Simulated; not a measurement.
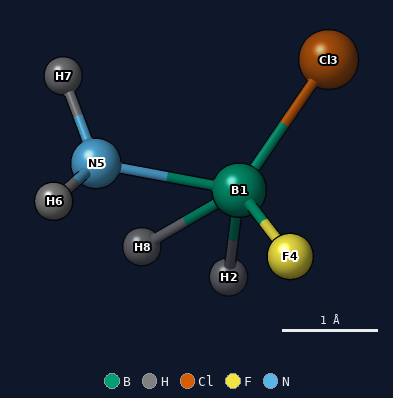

*The starting structure (ball-and-stick view, seen at a tilt; atoms are numbered from 1 in the order of the input).*

Molecular dynamics, with input and output: BNH$_{4}$ClF (part 1 of 3)

The run: molecular dynamics of BNH$_{4}$ClF. Method and program: RKS PBE0-D4/6-31G*.

It belongs to a series of runs on one base structure; here: dynamics from the highest image of the converged band. Figures and captions count atoms from 1; the log counts them from 0 in places.

Input file:
```yaml
crystal:
  periodic: [false, false, false]
  atoms:
    - { symbol: B, position_ang: [0.142066, -0.378259, 0.078691] }
    - { symbol: H, position_ang: [-0.080471, 0.309374, 1.286688] }
    - { symbol: Cl, position_ang: [1.645939, 0.371975, -0.583503] }
    - { symbol: F, position_ang: [-1.001268, -0.2595, -0.622887] }
    - { symbol: "N", position_ang: [0.362178, -1.766695, 0.712558] }
    - { symbol: H, position_ang: [-0.387342, -2.434594, 0.575307] }
    - { symbol: H, position_ang: [1.284243, -2.180792, 0.662644] }
    - { symbol: H, position_ang: [0.091657, -0.653909, 1.487803] }
basis:
  gaussian: { orbitals: "6-31G*" }
hamiltonian:
  xc: pbe0
  dispersion: d4
md:
  timestep: 0.5
  n_steps: 200
  ensemble: nve
  temperature: 100.0
  initial_velocities: maxwell_boltzmann
  seed: 3935
```

Hardware: 1 thread of Arm Neoverse V2, 24 GiB of memory available, shared host.

Run as:
```bash
dft run input.yaml --threads 1 --pin off --max-ram 2048MiB --backend cpu --events-out ev --progress --plain --runs-dir out
```

The program's output:
```
Engine: dft, aarch64-unknown-linux-gnu
Functional definition: PBE0
  parameter a = 0.25
  parameter kappa = 0.804
  parameter beta = 0.06672455060314922
  exchange = (1 - a)*pbe_x(kappa = kappa, mu = beta*pi^2/3) + a*exact_x
  correlation = pbe_c(beta = beta)
787 factors; integrals over basis functions are off by at most 4.6e-4 eV
mean field evaluation 1: about -17458.4182 eV, gradient 4.7e1 eV
mean field evaluation 2: about -17455.0665 eV, gradient 6.1e1 eV
mean field evaluation 4: about -17462.3478 eV, gradient 1.3e0 eV
mean field evaluation 8: about -17462.3678 eV, gradient 2.6e-2 eV
mean field -17462.36780378 eV, -641.7301803709 hartree, gradient 4.1e-5 eV, S^2 0.000000; 0 other end points of the search recorded, 0 dependent functions left out
the calculation of the forces begins
reference -17462.36782063 eV, -641.7301809900 hartree; 21, 21 occupied and 51, 51 virtual orbitals, 787 factors
md step     0: t =     0.00 fs  T =   100.0 K  F+E_penalty+E_count = -17462.47817898 eV  E_kin = 0.077556 eV  conserved = -17462.40062298 eV  (24 SCF iters)
these checks for a lower state are left out or cut short: starts, cluster_reference, orbital_swaps, neighbouring_geometries, increment
787 factors; integrals over basis functions are off by at most 4.6e-4 eV
mean field evaluation 16: about -17462.3669 eV, gradient 3.1e-1 eV
mean field -17462.36724935 eV, -641.7301599960 hartree, gradient 1.1e-5 eV, S^2 0.000000; 0 other end points of the search recorded, 0 dependent functions left out
the calculation of the forces begins
reference -17462.36726618 eV, -641.7301606144 hartree; 21, 21 occupied and 51, 51 virtual orbitals, 787 factors
md step     1: t =     0.50 fs  T =    98.9 K  F+E_penalty+E_count = -17462.47734578 eV  E_kin = 0.076728 eV  conserved = -17462.40061754 eV  (23 SCF iters)
[... from here on the SCF iterations and repeated set-up lines of each step are left out, up to the last step ...]
md step     2: t =     1.00 fs  T =    96.1 K  F+E_penalty+E_count = -17462.47516543 eV  E_kin = 0.074562 eV  conserved = -17462.40060392 eV  (23 SCF iters)
md step     3: t =     1.50 fs  T =    91.9 K  F+E_penalty+E_count = -17462.47185208 eV  E_kin = 0.071267 eV  conserved = -17462.40058542 eV  (23 SCF iters)
md step     4: t =     2.00 fs  T =    86.6 K  F+E_penalty+E_count = -17462.46769584 eV  E_kin = 0.067130 eV  conserved = -17462.40056609 eV  (23 SCF iters)
md step     5: t =     2.50 fs  T =    80.5 K  F+E_penalty+E_count = -17462.46300068 eV  E_kin = 0.062452 eV  conserved = -17462.40054903 eV  (23 SCF iters)
md step     6: t =     3.00 fs  T =    74.1 K  F+E_penalty+E_count = -17462.45803671 eV  E_kin = 0.057501 eV  conserved = -17462.40053532 eV  (23 SCF iters)
md step     7: t =     3.50 fs  T =    67.7 K  F+E_penalty+E_count = -17462.45302364 eV  E_kin = 0.052500 eV  conserved = -17462.40052408 eV  (23 SCF iters)
md step     8: t =     4.00 fs  T =    61.4 K  F+E_penalty+E_count = -17462.44814460 eV  E_kin = 0.047631 eV  conserved = -17462.40051319 eV  (23 SCF iters)
md step     9: t =     4.50 fs  T =    55.5 K  F+E_penalty+E_count = -17462.44357562 eV  E_kin = 0.043074 eV  conserved = -17462.40050118 eV  (23 SCF iters)
md step    10: t =     5.00 fs  T =    50.3 K  F+E_penalty+E_count = -17462.43950836 eV  E_kin = 0.039020 eV  conserved = -17462.40048821 eV  (23 SCF iters)
md step    11: t =     5.50 fs  T =    46.0 K  F+E_penalty+E_count = -17462.43615025 eV  E_kin = 0.035675 eV  conserved = -17462.40047560 eV  (23 SCF iters)
md step    12: t =     6.00 fs  T =    42.9 K  F+E_penalty+E_count = -17462.43370079 eV  E_kin = 0.033235 eV  conserved = -17462.40046608 eV  (23 SCF iters)
md step    13: t =     6.50 fs  T =    41.1 K  F+E_penalty+E_count = -17462.43231053 eV  E_kin = 0.031848 eV  conserved = -17462.40046221 eV  (23 SCF iters)
md step    14: t =     7.00 fs  T =    40.7 K  F+E_penalty+E_count = -17462.43204101 eV  E_kin = 0.031576 eV  conserved = -17462.40046532 eV  (23 SCF iters)
md step    15: t =     7.50 fs  T =    41.7 K  F+E_penalty+E_count = -17462.43284265 eV  E_kin = 0.032368 eV  conserved = -17462.40047513 eV  (22 SCF iters)
md step    16: t =     8.00 fs  T =    43.9 K  F+E_penalty+E_count = -17462.43456019 eV  E_kin = 0.034071 eV  conserved = -17462.40048943 eV  (24 SCF iters)
md step    17: t =     8.50 fs  T =    47.0 K  F+E_penalty+E_count = -17462.43696705 eV  E_kin = 0.036462 eV  conserved = -17462.40050481 eV  (24 SCF iters)
md step    18: t =     9.00 fs  T =    50.7 K  F+E_penalty+E_count = -17462.43981859 eV  E_kin = 0.039301 eV  conserved = -17462.40051776 eV  (23 SCF iters)
md step    19: t =     9.50 fs  T =    54.6 K  F+E_penalty+E_count = -17462.44290732 eV  E_kin = 0.042382 eV  conserved = -17462.40052555 eV  (23 SCF iters)
md step    20: t =    10.00 fs  T =    58.8 K  F+E_penalty+E_count = -17462.44610362 eV  E_kin = 0.045576 eV  conserved = -17462.40052780 eV  (25 SCF iters)
md step    21: t =    10.50 fs  T =    63.0 K  F+E_penalty+E_count = -17462.44936718 eV  E_kin = 0.048842 eV  conserved = -17462.40052517 eV  (23 SCF iters)
md step    22: t =    11.00 fs  T =    67.3 K  F+E_penalty+E_count = -17462.45273336 eV  E_kin = 0.052213 eV  conserved = -17462.40051990 eV  (24 SCF iters)
md step    23: t =    11.50 fs  T =    71.9 K  F+E_penalty+E_count = -17462.45628133 eV  E_kin = 0.055768 eV  conserved = -17462.40051359 eV  (24 SCF iters)
md step    24: t =    12.00 fs  T =    76.8 K  F+E_penalty+E_count = -17462.46010771 eV  E_kin = 0.059601 eV  conserved = -17462.40050688 eV  (24 SCF iters)
md step    25: t =    12.50 fs  T =    82.3 K  F+E_penalty+E_count = -17462.46431992 eV  E_kin = 0.063821 eV  conserved = -17462.40049852 eV  (24 SCF iters)
md step    26: t =    13.00 fs  T =    88.4 K  F+E_penalty+E_count = -17462.46905742 eV  E_kin = 0.068571 eV  conserved = -17462.40048611 eV  (26 SCF iters)
md step    27: t =    13.50 fs  T =    95.5 K  F+E_penalty+E_count = -17462.47453064 eV  E_kin = 0.074063 eV  conserved = -17462.40046752 eV  (26 SCF iters)
md step    28: t =    14.00 fs  T =   103.9 K  F+E_penalty+E_count = -17462.48105628 eV  E_kin = 0.080614 eV  conserved = -17462.40044261 eV  (26 SCF iters)
md step    29: t =    14.50 fs  T =   114.3 K  F+E_penalty+E_count = -17462.48906403 eV  E_kin = 0.088650 eV  conserved = -17462.40041429 eV  (26 SCF iters)
md step    30: t =    15.00 fs  T =   127.2 K  F+E_penalty+E_count = -17462.49905817 eV  E_kin = 0.098670 eV  conserved = -17462.40038858 eV  (26 SCF iters)
md step    31: t =    15.50 fs  T =   143.3 K  F+E_penalty+E_count = -17462.51153954 eV  E_kin = 0.111168 eV  conserved = -17462.40037135 eV  (25 SCF iters)
md step    32: t =    16.00 fs  T =   163.2 K  F+E_penalty+E_count = -17462.52693039 eV  E_kin = 0.126566 eV  conserved = -17462.40036425 eV  (26 SCF iters)
md step    33: t =    16.50 fs  T =   187.2 K  F+E_penalty+E_count = -17462.54555687 eV  E_kin = 0.145194 eV  conserved = -17462.40036241 eV  (26 SCF iters)
md step    34: t =    17.00 fs  T =   215.8 K  F+E_penalty+E_count = -17462.56772144 eV  E_kin = 0.167366 eV  conserved = -17462.40035549 eV  (26 SCF iters)
md step    35: t =    17.50 fs  T =   249.5 K  F+E_penalty+E_count = -17462.59385298 eV  E_kin = 0.193522 eV  conserved = -17462.40033108 eV  (26 SCF iters)
md step    36: t =    18.00 fs  T =   289.3 K  F+E_penalty+E_count = -17462.62466997 eV  E_kin = 0.224387 eV  conserved = -17462.40028294 eV  (26 SCF iters, 3 dispersion substeps)
md step    37: t =    18.50 fs  T =   336.5 K  F+E_penalty+E_count = -17462.66122927 eV  E_kin = 0.261006 eV  conserved = -17462.40022283 eV  (26 SCF iters, 3 dispersion substeps)
md step    38: t =    19.00 fs  T =   392.7 K  F+E_penalty+E_count = -17462.70471199 eV  E_kin = 0.304531 eV  conserved = -17462.40018127 eV  (26 SCF iters, 3 dispersion substeps)
md step    39: t =    19.50 fs  T =   458.7 K  F+E_penalty+E_count = -17462.75593428 eV  E_kin = 0.355740 eV  conserved = -17462.40019423 eV  (26 SCF iters, 3 dispersion substeps)
md step    40: t =    20.00 fs  T =   534.5 K  F+E_penalty+E_count = -17462.81481204 eV  E_kin = 0.414536 eV  conserved = -17462.40027585 eV  (25 SCF iters, 3 dispersion substeps)
md step    41: t =    20.50 fs  T =   618.6 K  F+E_penalty+E_count = -17462.88017296 eV  E_kin = 0.479771 eV  conserved = -17462.40040211 eV  (26 SCF iters, 3 dispersion substeps)
md step    42: t =    21.00 fs  T =   708.7 K  F+E_penalty+E_count = -17462.95013341 eV  E_kin = 0.549609 eV  conserved = -17462.40052404 eV  (26 SCF iters, 3 dispersion substeps)
md step    43: t =    21.50 fs  T =   802.3 K  F+E_penalty+E_count = -17463.02283496 eV  E_kin = 0.622236 eV  conserved = -17462.40059938 eV  (26 SCF iters, 3 dispersion substeps)
md step    44: t =    22.00 fs  T =   898.0 K  F+E_penalty+E_count = -17463.09707664 eV  E_kin = 0.696458 eV  conserved = -17462.40061846 eV  (26 SCF iters, 3 dispersion substeps)
md step    45: t =    22.50 fs  T =   995.3 K  F+E_penalty+E_count = -17463.17249421 eV  E_kin = 0.771889 eV  conserved = -17462.40060556 eV  (26 SCF iters, 3 dispersion substeps)
md step    46: t =    23.00 fs  T =  1094.2 K  F+E_penalty+E_count = -17463.24924704 eV  E_kin = 0.848643 eV  conserved = -17462.40060379 eV  (26 SCF iters, 3 dispersion substeps)
md step    47: t =    23.50 fs  T =  1194.9 K  F+E_penalty+E_count = -17463.32740297 eV  E_kin = 0.926751 eV  conserved = -17462.40065216 eV  (26 SCF iters, 3 dispersion substeps)
md step    48: t =    24.00 fs  T =  1296.6 K  F+E_penalty+E_count = -17463.40633574 eV  E_kin = 1.005567 eV  conserved = -17462.40076915 eV  (26 SCF iters, 3 dispersion substeps)
md step    49: t =    24.50 fs  T =  1397.0 K  F+E_penalty+E_count = -17463.48443174 eV  E_kin = 1.083494 eV  conserved = -17462.40093790 eV  (26 SCF iters, 3 dispersion substeps)
md step    50: t =    25.00 fs  T =  1493.4 K  F+E_penalty+E_count = -17463.55932937 eV  E_kin = 1.158223 eV  conserved = -17462.40110623 eV  (26 SCF iters, 3 dispersion substeps)
md step    51: t =    25.50 fs  T =  1582.7 K  F+E_penalty+E_count = -17463.62870526 eV  E_kin = 1.227499 eV  conserved = -17462.40120596 eV  (26 SCF iters, 3 dispersion substeps)
md step    52: t =    26.00 fs  T =  1663.4 K  F+E_penalty+E_count = -17463.69128166 eV  E_kin = 1.290084 eV  conserved = -17462.40119772 eV  (26 SCF iters, 3 dispersion substeps)
md step    53: t =    26.50 fs  T =  1735.8 K  F+E_penalty+E_count = -17463.74736841 eV  E_kin = 1.346254 eV  conserved = -17462.40111470 eV  (29 SCF iters, 3 dispersion substeps)
md step    54: t =    27.00 fs  T =  1801.6 K  F+E_penalty+E_count = -17463.79832418 eV  E_kin = 1.397272 eV  conserved = -17462.40105187 eV  (29 SCF iters, 3 dispersion substeps)
md step    55: t =    27.50 fs  T =  1862.0 K  F+E_penalty+E_count = -17463.84514086 eV  E_kin = 1.444055 eV  conserved = -17462.40108613 eV  (29 SCF iters, 3 dispersion substeps)
md step    56: t =    28.00 fs  T =  1916.2 K  F+E_penalty+E_count = -17463.88733773 eV  E_kin = 1.486141 eV  conserved = -17462.40119668 eV  (29 SCF iters, 3 dispersion substeps)
md step    57: t =    28.50 fs  T =  1962.4 K  F+E_penalty+E_count = -17463.92327758 eV  E_kin = 1.521994 eV  conserved = -17462.40128364 eV  (29 SCF iters, 3 dispersion substeps)
md step    58: t =    29.00 fs  T =  1999.1 K  F+E_penalty+E_count = -17463.95165318 eV  E_kin = 1.550394 eV  conserved = -17462.40125909 eV  (29 SCF iters, 3 dispersion substeps)
md step    59: t =    29.50 fs  T =  2026.5 K  F+E_penalty+E_count = -17463.97281827 eV  E_kin = 1.571704 eV  conserved = -17462.40111429 eV  (25 SCF iters, 3 dispersion substeps)
md step    60: t =    30.00 fs  T =  2047.6 K  F+E_penalty+E_count = -17463.98895846 eV  E_kin = 1.588048 eV  conserved = -17462.40091080 eV  (29 SCF iters, 3 dispersion substeps)
md step    61: t =    30.50 fs  T =  2066.2 K  F+E_penalty+E_count = -17464.00317774 eV  E_kin = 1.602447 eV  conserved = -17462.40073047 eV  (29 SCF iters, 3 dispersion substeps)
md step    62: t =    31.00 fs  T =  2085.7 K  F+E_penalty+E_count = -17464.01822697 eV  E_kin = 1.617592 eV  conserved = -17462.40063456 eV  (29 SCF iters, 3 dispersion substeps)
md step    63: t =    31.50 fs  T =  2108.0 K  F+E_penalty+E_count = -17464.03553969 eV  E_kin = 1.634896 eV  conserved = -17462.40064345 eV  (29 SCF iters, 3 dispersion substeps)
md step    64: t =    32.00 fs  T =  2132.9 K  F+E_penalty+E_count = -17464.05491524 eV  E_kin = 1.654183 eV  conserved = -17462.40073207 eV  (29 SCF iters, 3 dispersion substeps)
md step    65: t =    32.50 fs  T =  2158.6 K  F+E_penalty+E_count = -17464.07493059 eV  E_kin = 1.674094 eV  conserved = -17462.40083617 eV  (29 SCF iters, 3 dispersion substeps)
md step    66: t =    33.00 fs  T =  2183.0 K  F+E_penalty+E_count = -17464.09394381 eV  E_kin = 1.693062 eV  conserved = -17462.40088204 eV  (29 SCF iters, 3 dispersion substeps)
md step    67: t =    33.50 fs  T =  2205.3 K  F+E_penalty+E_count = -17464.11121205 eV  E_kin = 1.710375 eV  conserved = -17462.40083692 eV  (29 SCF iters, 3 dispersion substeps)
md step    68: t =    34.00 fs  T =  2226.3 K  F+E_penalty+E_count = -17464.12736227 eV  E_kin = 1.726615 eV  conserved = -17462.40074696 eV  (29 SCF iters, 3 dispersion substeps)
md step    69: t =    34.50 fs  T =  2247.3 K  F+E_penalty+E_count = -17464.14367166 eV  E_kin = 1.742953 eV  conserved = -17462.40071860 eV  (29 SCF iters, 3 dispersion substeps)
md step    70: t =    35.00 fs  T =  2268.9 K  F+E_penalty+E_count = -17464.16050549 eV  E_kin = 1.759688 eV  conserved = -17462.40081793 eV  (29 SCF iters, 3 dispersion substeps)
md step    71: t =    35.50 fs  T =  2289.0 K  F+E_penalty+E_count = -17464.17626850 eV  E_kin = 1.775253 eV  conserved = -17462.40101520 eV  (29 SCF iters, 3 dispersion substeps)
md step    72: t =    36.00 fs  T =  2303.7 K  F+E_penalty+E_count = -17464.18788205 eV  E_kin = 1.786684 eV  conserved = -17462.40119773 eV  (29 SCF iters, 3 dispersion substeps)
md step    73: t =    36.50 fs  T =  2309.6 K  F+E_penalty+E_count = -17464.19247523 eV  E_kin = 1.791208 eV  conserved = -17462.40126730 eV  (29 SCF iters, 3 dispersion substeps)
md step    74: t =    37.00 fs  T =  2305.0 K  F+E_penalty+E_count = -17464.18887842 eV  E_kin = 1.787671 eV  conserved = -17462.40120774 eV  (29 SCF iters, 3 dispersion substeps)
md step    75: t =    37.50 fs  T =  2291.0 K  F+E_penalty+E_count = -17464.17790958 eV  E_kin = 1.776835 eV  conserved = -17462.40107503 eV  (29 SCF iters, 3 dispersion substeps)
md step    76: t =    38.00 fs  T =  2270.1 K  F+E_penalty+E_count = -17464.16154657 eV  E_kin = 1.760598 eV  conserved = -17462.40094828 eV  (29 SCF iters, 3 dispersion substeps)
md step    77: t =    38.50 fs  T =  2244.6 K  F+E_penalty+E_count = -17464.14171317 eV  E_kin = 1.740827 eV  conserved = -17462.40088589 eV  (25 SCF iters, 3 dispersion substeps)
md step    78: t =    39.00 fs  T =  2215.8 K  F+E_penalty+E_count = -17464.11936376 eV  E_kin = 1.718460 eV  conserved = -17462.40090374 eV  (28 SCF iters, 3 dispersion substeps)
md step    79: t =    39.50 fs  T =  2183.3 K  F+E_penalty+E_count = -17464.09423334 eV  E_kin = 1.693263 eV  conserved = -17462.40097068 eV  (28 SCF iters, 3 dispersion substeps)
md step    80: t =    40.00 fs  T =  2145.9 K  F+E_penalty+E_count = -17464.06533063 eV  E_kin = 1.664311 eV  conserved = -17462.40101916 eV  (28 SCF iters, 3 dispersion substeps)
md step    81: t =    40.50 fs  T =  2103.0 K  F+E_penalty+E_count = -17464.03199067 eV  E_kin = 1.631013 eV  conserved = -17462.40097740 eV  (29 SCF iters, 3 dispersion substeps)
md step    82: t =    41.00 fs  T =  2055.5 K  F+E_penalty+E_count = -17463.99496553 eV  E_kin = 1.594146 eV  conserved = -17462.40081979 eV  (29 SCF iters, 3 dispersion substeps)
md step    83: t =    41.50 fs  T =  2006.5 K  F+E_penalty+E_count = -17463.95678614 eV  E_kin = 1.556185 eV  conserved = -17462.40060132 eV  (29 SCF iters, 3 dispersion substeps)
md step    84: t =    42.00 fs  T =  1960.4 K  F+E_penalty+E_count = -17463.92088251 eV  E_kin = 1.520445 eV  conserved = -17462.40043722 eV  (29 SCF iters, 3 dispersion substeps)
md step    85: t =    42.50 fs  T =  1920.5 K  F+E_penalty+E_count = -17463.88985202 eV  E_kin = 1.489443 eV  conserved = -17462.40040854 eV  (29 SCF iters, 3 dispersion substeps)
md step    86: t =    43.00 fs  T =  1887.4 K  F+E_penalty+E_count = -17463.86425339 eV  E_kin = 1.463766 eV  conserved = -17462.40048777 eV  (29 SCF iters, 3 dispersion substeps)
md step    87: t =    43.50 fs  T =  1859.8 K  F+E_penalty+E_count = -17463.84299388 eV  E_kin = 1.442423 eV  conserved = -17462.40057080 eV  (29 SCF iters, 3 dispersion substeps)
md step    88: t =    44.00 fs  T =  1836.5 K  F+E_penalty+E_count = -17463.82486690 eV  E_kin = 1.424294 eV  conserved = -17462.40057323 eV  (29 SCF iters, 3 dispersion substeps)
md step    89: t =    44.50 fs  T =  1817.2 K  F+E_penalty+E_count = -17463.80983337 eV  E_kin = 1.409346 eV  conserved = -17462.40048713 eV  (29 SCF iters, 3 dispersion substeps)
```

The PBE0-D4/6-31G* dynamics run behind this (8 atoms in its input) took 8.7 min on one thread of Arm Neoverse V2. The machine was shared with other jobs. The program was a development build.
